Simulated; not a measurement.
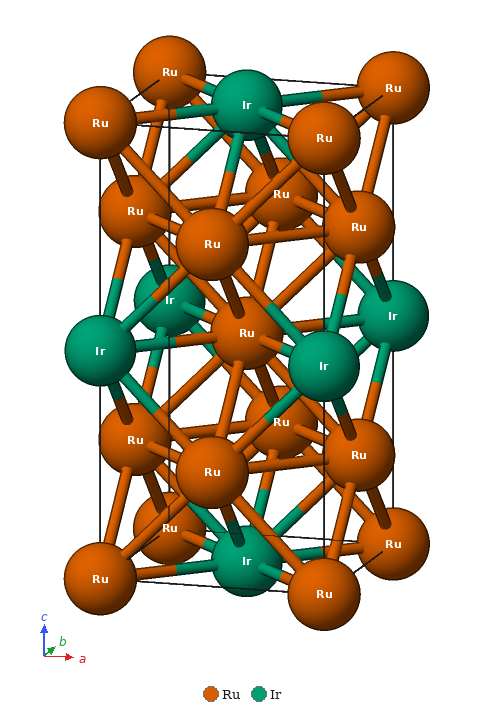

We look at a ball-and-stick model of the crystal slightly off an axis. The frame is the conventional unit cell; atoms at its boundary are shown with their periodic copies. Cell: a = 3.82 Å, b = 3.82 Å, c = 7.65 Å, α = 90.00°, β = 90.00°, γ = 90.00°.

Origin of the cell: a structure type filled with these elements by a generator (whether the compound takes this form wasn't checked). Earlier steps of the study may have refined or changed the cell and positions. The program was used for an electronic-structure calculation on it.

### Describe the crystal.

Chemical formula IrRu$_{3}$. It belongs to space group I4/mmm (No. 139) and has a body-centred tetragonal lattice. Atoms per cell: 8 (2 Ir, 6 Ru). Ru is linked to eight Ru and four Ir in a cuboctahedral arrangement (about 2.7 Å to Ru, 2.7 Å to Ir). About every Ir there are twelve Ru in a cuboctahedral arrangement at about 2.7 Å. The bonds build a three-dimensional framework.

All computed values are from DFT PBE, scalar-relativistic, plane waves, PAW. Settings: E_cut = 420 eV, k-points about 0.13 Å⁻¹ apart, Gaussian smearing of 0.1 eV, no spin polarisation.

### Predict the gap.

A metal: bands cross the Fermi level.

### What net charge does each kind of atom have (Bader)?

Ir -0.38 e; Ru +0.13 e.

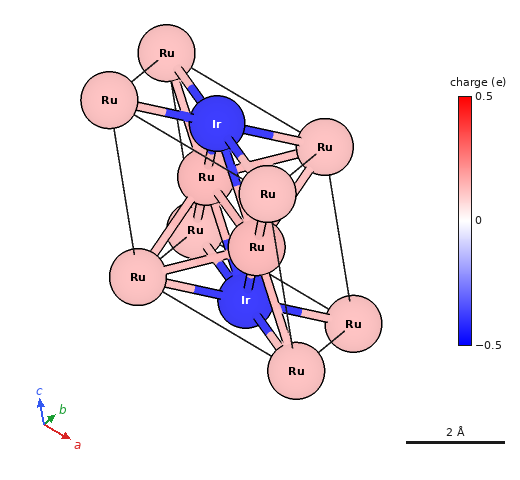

The atoms coloured by those charges. The run's cell of 4 atoms is drawn in a reduced setting, so axes and origin can differ from the first picture.

### Does this geometry sit at a stationary point of the energy?

Yes. All forces vanish to within 0.01 eV/Å. The pressure is 0.0 GPa, close to zero.

The PBE single point behind this (4 atoms in its input) needed 88 s of wall time on one thread of Intel Xeon 6975P-C (Granite Rapids), with a peak memory of 1.5 GiB. Launch command: `dft run input.yaml --threads 1 --pin off --max-ram 2560MiB --backend cpu --events-out ev --progress --plain --runs-dir out`. The host was shared, so the time is rough. The program was a development build.
